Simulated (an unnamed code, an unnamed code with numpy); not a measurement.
# GeF2 (invented, CdI2 type): band edges, effective masses and transport, part 2 of 3

How do electrons and holes move in GeF2 (invented, CdI2 type)? Find the band edges, their curvature and the transport coefficients against doping.

unnamed code; DFT LDA, scalar-relativistic, plane waves, PAW.

So far, gap on the ground-state mesh (eV): step 2 (a first look on a coarse mesh) 1.73; step 3 (relaxing cell and atoms) 1.75; step 4 (relaxing cell and atoms, k-mesh 9×9×8, smearing width 0.02 eV) 1.70. The relaxed cell has a = 3.526, c = 3.848 Å (conventional setting).

### Step 5. Tight relaxation

The runs that follow take small differences, which need a base closer to rest than an ordinary relaxation gives.

Input file input.yaml:

```yaml
crystal:
  lattice:
    - [3.5257065676, 0.0, 0.0]
    - [-1.7628532838, 3.0533514538, 0.0]
    - [0.0, 0.0, 3.8477049819]
  atoms:
    - { symbol: Ge, position: [0.0, 0.0, 0.0] }
    - { symbol: F, position: [0.3333333333, 0.6666666667, 0.2402387487] }
    - { symbol: F, position: [0.6666666667, 0.3333333333, 0.7597612513] }
kpoints:
  mp_grid: { grid: [9, 9, 8] }
hamiltonian:
  xc: lda
scf:
  occupations: { method: fixed }
output:
  forces: true
  stress: true
  eigenvalues: true
relax:
  adjacent_minimum: "off"
  f_tol: 0.001
  max_steps: 60
  cell: { stress_tol: 0.01 }
```

Started as:

```
dft run input.yaml --threads 16 --pin off --max-ram 61440MiB --backend cuda --events-out ev --progress --plain --runs-dir out --max-vram 78GiB
```

Numbers of over 12 decimals in the logs are rounded to 6 here.

What it wrote:

```text
[...]
Crystal: 3 atoms, lattice volume = 41.421 Å³
Basis set: ecut = 420 eV, 799 PW (Γ)
Bands: 18, of which v1, the nominal top of the filled ones, is band 14 counted from 1 (13 counted from 0)
Symmetry: 12 space group operations
[...]
k-points: 81 of 648
[...]
--- Relaxed structure (4 steps of the walk, 4 accepted, 2 SCFs on fresh bases) ---
[...]
cell:  # Å, volume = 41.3740 Å³
    - [3.526280, 0, -5.907068915689839e-19]
    - [-1.763140, 3.053848, 2.95353445784491e-19]
    - [-6.446554204003008e-19, 0, 3.842050]
  atoms:
    - { symbol: Ge, position: [0, 0, 0.0] }
    - { symbol: F, position: [0.333333, 0.666667, 0.240422] }
    - { symbol: F, position: [0.666667, 0.333333, 0.759578] }
[key lines of the parts left out:]
SCF converged after 5 iterations
Free energy (F): -5803.052328 eV
Fermi energy:    4.994298 eV
P = ⅓ Tr σ = -0.0036 GPa (-0.036 kbar)
```

The job ended after 3.9 s (1 × NVIDIA GB200 with 16 threads of Arm Neoverse V2, shared host; peak memory 1 GiB).

The steps of the relaxation:

```csv
step,energy less that of the first step (eV),largest force component (eV/Å),pressure (GPa),volume (Å³)
1,0.0000,0.0004,-0.01,41.42
2,-0.0001,0.0003,0.00,41.40
3,-0.0002,0.0002,0.00,41.39
4*,-0.0001,0.0002,-0.01,41.39
5,-0.0002,0.0001,0.00,41.37
6*,-0.0001,0.0001,0.00,41.37
```

Relaxation steps marked * repeat the geometry before them on a plane-wave basis chosen anew for their cell, so energy and pressure can jump there.

The run keeps the 12 symmetry operations that it works with, so distortions that break them were not tested.

```csv
"conventional cell, symmetrised",before,after,change
a (Å),3.526,3.526,+0.0 %
b (Å),3.526,3.526,+0.0 %
c (Å),3.848,3.842,-0.1 %
volume (Å³/atom),13.81,13.79,-0.1 %
```

Final coordinates:

```xyz
3
Lattice="3.5263 0.0000 0.0000 -1.7631 3.0538 0.0000 0.0000 0.0000 3.8421" Properties=species:S:1:pos:R:3 pbc="T T T"
Ge    0.0000    0.0000    0.0000
F     0.0000    2.0359    0.9237
F     1.7631    1.0179    2.9183
```

Numbers from this step:

* free energy: -5803.0523 eV
* pressure: -0.003628 GPa
* energy per atom: -1934.3508 eV
* volume per atom: 13.79 Å³/atom
* gap on the ground-state mesh: 1.695 eV
* direct gap on the ground-state mesh: 3.108 eV

The cell shrank by 0.1 % in volume.

### Step 6. Bands over the whole zone

Transport needs the bands over the whole zone. They are solved at fixed density on 18×18×12 points, with empty bands.

Input file input.yaml:

```yaml
crystal:
  lattice:
    - [3.5262804518, 0.0, 0.0]
    - [-1.7631402259, 3.0538484521, 0.0]
    - [0.0, 0.0, 3.8420500745]
  atoms:
    - { symbol: Ge, position: [0.0, 0.0, 0.0] }
    - { symbol: F, position: [0.3333333333, 0.6666666667, 0.2404216177] }
    - { symbol: F, position: [0.6666666667, 0.3333333333, 0.7595783823] }
kpoints:
  mp_grid: { grid: [9, 9, 8] }
  band_path:
    path:
      - [[0.0, 0.0, 0.0], [0.5, 0.0, 0.0], [0.33333333, 0.33333333, 0.0], [0.0, 0.0, 0.0], [0.0, 0.0, 0.5], [0.5, 0.0, 0.5], [0.33333333, 0.33333333, 0.5], [0.0, 0.0, 0.5]]
      - [[0.5, 0.0, 0.5], [0.5, 0.0, 0.0]]
      - [[0.33333333, 0.33333333, 0.0], [0.33333333, 0.33333333, 0.5]]
    npoints: 8
hamiltonian:
  xc: lda
scf:
  occupations: { method: gaussian, width: 0.01 }
  n_extra_bands: 9
output:
  eigenvalues: true
  boltztrap: { nscf_kmesh: [18, 18, 12] }
checkpoint:
  read: start.run
  write: ck
  compress: false
  write_wavefunctions: false
  write_every: 100000
```

What it wrote:

```text
[...]
GPU FFT provider: cuFFT
GPU libraries: cuBLAS 13.8.1, cuFFT 12.4.0, cuSOLVER 12.3.2
[...]
Crystal: 3 atoms, lattice volume = 41.374 Å³
Basis set: ecut = 420 eV, 799 PW (Γ)
Bands: 23, of which v1, the nominal top of the filled ones, is band 14 counted from 1 (13 counted from 0)
Symmetry: 12 space group operations
[...]
k-points: 81 of 648
[...]
GPU buffer pool allocated for 15552 grid points (all kernels)
[...]
SCF iter   1: F=—  HF=-5803.052328 eV  |F-HF|=—  |Δ(HF+E_count)|=         —  Δρ=2.38e-7  dr2=1.37e-11  ethr=8.21e-8  ⟨swp⟩=3.0  Hψ=13690  notcnv=0
eigensolver tolerance schedule: the retry pair's looser diagonalisation over-reported the residual by 1677287.78 of it (diagonalisation noise at an unbounded share of the residual, at the tolerance the schedule requests for it); recorded, not acted on — ethr = c·dr2/N_el stays at c = 1.0e-1
[...]
SCF iter   2: F=-5803.052328 eV  HF=-5803.052328 eV  |F-HF|=2.36e-11  |Δ(HF+E_count)|=   3.70e-9  Δρ=2.97e-7  dr2=2.37e-11  ethr=1.00e-12  ⟨swp⟩=4.1  Hψ=6307  notcnv=0
SCF 1 converged in 2 iterations: F = -5803.052328 eV  dr2 = 2.37e-11
[...]
NSCF: frozen V_eff on 75 k-points, pencils in batches of 32, up to order 104
[...]
SCF converged after 2 iterations
Free energy (F): -5803.052328 eV
[...]
Internal energy: -5803.052328 eV  (E = F + TS)
E sigma→0 (E₀):  -5803.052328 eV
Fermi energy:    5.841902 eV
[...]
--- Band table (eV; the first three rows and the last of 81) ---
  k-point 0: bands = [... 10 lower, 1.0501, 1.0501, 1.7018, 2.2783, 8.5954, 11.2806, 11.2806, 15.0936, ... 5 higher]
  k-point 1: bands = [... 10 lower, 1.0447, 1.0447, 1.4905, 2.5363, 8.2942, 11.2728, 11.2728, 15.6359, ... 5 higher]
  k-point 2: bands = [... 10 lower, 1.0263, 1.0263, 1.1907, 2.9773, 7.6240, 11.2555, 11.2555, 17.0351, ... 5 higher]
  k-point 80: bands = [... 10 lower, 0.0893, 2.0479, 2.0479, 4.9943, 8.7850, 10.8706, 10.8706, 15.9122, ... 5 higher]
```

Run time: 2.1 s. Hardware: 1 × NVIDIA GB200 with 16 threads; peak memory 0.97 GiB; 3.6 s of CPU time.

Electronic bands along the path, in eV, zero at the Fermi level of the run; v1 is the highest filled band, c1 the lowest empty one:

```csv
point,v4,v3,v2,v1,c1,c2,c3
Γ,-4.79,-4.79,-4.14,-3.56,2.75,5.44,5.44
M,-4.83,-4.24,-4.18,-1.24,3.04,5.20,6.38
K,-4.82,-4.46,-4.46,-1.06,4.76,4.76,5.20
Γ,-4.79,-4.79,-4.14,-3.56,2.75,5.44,5.44
A,-4.94,-4.88,-4.88,-2.26,0.85,5.39,5.39
L,-4.73,-4.34,-4.26,-1.28,2.13,4.75,6.38
H,-5.75,-3.79,-3.79,-0.85,2.94,5.03,5.03
A,-4.94,-4.88,-4.88,-2.26,0.85,5.39,5.39
jump to L,-4.73,-4.34,-4.26,-1.28,2.13,4.75,6.38
M,-4.83,-4.24,-4.18,-1.24,3.04,5.20,6.38
jump to K,-4.82,-4.46,-4.46,-1.06,4.76,4.76,5.20
H,-5.75,-3.79,-3.79,-0.85,2.94,5.03,5.03
```

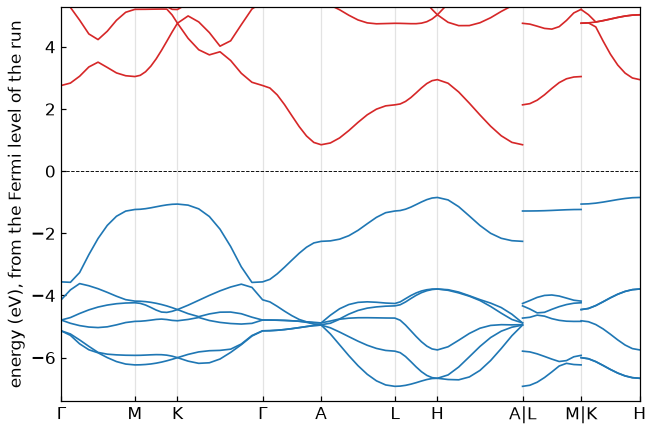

Electronic bands along the path; lines of filled and empty bands in two colours.

The path shows an indirect gap of 1.70 eV (valence top at H, conduction bottom at A). The least direct gap is 3.11 eV.

### Step 7. Curvature at the band edges

Central differences along 13 directions give the curvature at each extremum. Two step lengths are used, which the caption names.

input.yaml, the sections that differ from step 6:

```yaml
kpoints:
  mp_grid: { grid: [9, 9, 8] }
output:
  eigenvalues: true
  eigenstates:
    kpoints:
      - [0.0, 0.0, -0.5]
      - [0.0044898, -0.0022449, -0.5]
      - [0.0, 0.003888281, -0.5]
      - [0.0, 0.0, -0.49510815]
      - [0.003174768, 0.001162046, -0.5]
      - [0.003174768, -0.004336814, -0.5]
      - [0.003174768, -0.001587384, -0.49654094]
      - [0.003174768, -0.001587384, -0.50345906]
      [... 98 more points cut here ...]
# crystal, hamiltonian, scf, checkpoint: as in step 6
```

What it wrote:

```text
[...]
GPU FFT provider: cuFFT
GPU libraries: cuBLAS 13.8.1, cuFFT 12.4.0, cuSOLVER 12.3.2
[...]
Crystal: 3 atoms, lattice volume = 41.374 Å³
Basis set: ecut = 420 eV, 799 PW (Γ)
Bands: 23, of which v1, the nominal top of the filled ones, is band 14 counted from 1 (13 counted from 0)
Symmetry: 12 space group operations
[...]
k-points: 81 of 648
[...]
GPU buffer pool allocated for 15552 grid points (all kernels)
[...]
SCF iter   2: F=-5803.052328 eV  HF=-5803.052328 eV  |F-HF|=2.36e-11  |Δ(HF+E_count)|=   3.70e-9  Δρ=2.97e-7  dr2=2.37e-11  ethr=1.00e-12  ⟨swp⟩=4.1  Hψ=6307  notcnv=0
SCF 1 converged in 2 iterations: F = -5803.052328 eV  dr2 = 2.37e-11
[...]
SCF converged after 2 iterations
Free energy (F): -5803.052328 eV
[...]
Internal energy: -5803.052328 eV  (E = F + TS)
E sigma→0 (E₀):  -5803.052328 eV
Fermi energy:    5.841902 eV
[...]
--- Band table (eV; the first three rows and the last of 81) ---
  k-point 0: bands = [... 10 lower, 1.0501, 1.0501, 1.7018, 2.2783, 8.5954, 11.2806, 11.2806, 15.0936, ... 5 higher]
  k-point 1: bands = [... 10 lower, 1.0447, 1.0447, 1.4905, 2.5363, 8.2942, 11.2728, 11.2728, 15.6359, ... 5 higher]
  k-point 2: bands = [... 10 lower, 1.0263, 1.0263, 1.1907, 2.9773, 7.6240, 11.2555, 11.2555, 17.0351, ... 5 higher]
  k-point 80: bands = [... 10 lower, 0.0893, 2.0479, 2.0479, 4.9943, 8.7850, 10.8706, 10.8706, 15.9122, ... 5 higher]
```

The job ended after 1.7 s (1 × NVIDIA GB200 with 16 threads; peak memory 1 GiB; 2.2 s of CPU time).

Numbers from this step:

```
gap                             : 1.695 eV
least direct gap at the extrema : 3.108 eV
```

Principal masses from central differences at 0.008 and 0.03 1/Å; none where several bands meet, where no mass tensor could be fitted or where the gap at the point is too small for a parabola. Band extrema:

```csv
band,point,k1,k2,k3,valleys in the zone,degeneracy,E - E_VBM (eV),direct gap there (eV),m1 (m_e),m2 (m_e),m3 (m_e),DOS mass of one valley (m_e),conductivity mass (m_e),non-parabolicity (1/eV)
conduction,"(0,0,-0.5)",0,0,-0.5,1,1,1.695,3.108,0.528,1.11,1.11,0.866,0.812,-
valence,"(0.33,0.33,-0.5)",0.3333,0.3333,-0.5,2,1,0,3.791,1.08,1.08,4.55,1.74,1.45,-
```

Cartesian directions of the cell. Directional masses, by row:

```csv
band,point,branch from the edge,offset from the edge (eV),m along 100 (m_e),m along 010 (m_e),m along 001 (m_e),m along 110 (m_e),m along 101 (m_e),m along 011 (m_e),m along 111 (m_e)
conduction,"(0,0,-0.5)",1,0,1.1,1.1,0.519,1.09,0.723,0.723,0.814
valence,"(0.33,0.33,-0.5)",1,0,1.08,1.08,4.55,1.08,1.74,1.75,1.45
```

The refined gap is 1.695 eV, within a few meV of the value on the ground-state mesh.

### Step 8. Transport from the interpolated bands

The bands are interpolated by star functions and summed on a fine mesh. With rigid bands and one relaxation time τ, the Seebeck coefficient is free of τ and the conductivities scale with it.

This step: DFT LDA, scalar-relativistic, plane waves, PAW (unnamed code with numpy post-processing).

Numbers from this step:

- hole density-of-states mass at 300 K: 3.01 m_e, all valleys
- electron density-of-states mass at 300 K: 0.859 m_e, all valleys; rough where light
- gap used: 1.695 eV

[end of part 2 of 3]

[Launcher and loader lines and one remark on files are left out of these logs.]

[Logs are printed without paths, hosts, clocks, repeated set-up lines and the standing remarks that a program may print on its own settings, such as how far it seeks lower states.]

[Hosts, paths, dates, database ids (printed as entryN), source tags and the programs' standing remarks are cut or masked in the printed files.]
